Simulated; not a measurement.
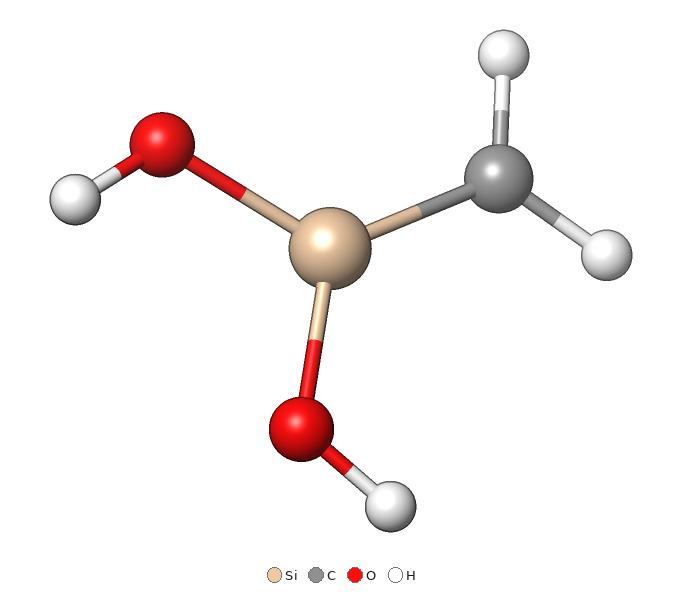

The geometry was computed by an optimisation with PBE0-D4/def2-TZVP. Method: RKS BLYP-D4/def2-TZVPP.

Give the dispersion correction at this level.

−31.2 kJ/mol.

Time and hardware: the BLYP-D4/def2-TZVPP run behind this (8 atoms in its input) needed 0.95 s of wall time on 4 threads of Arm Neoverse V2. The host was shared, and the program was a development build.
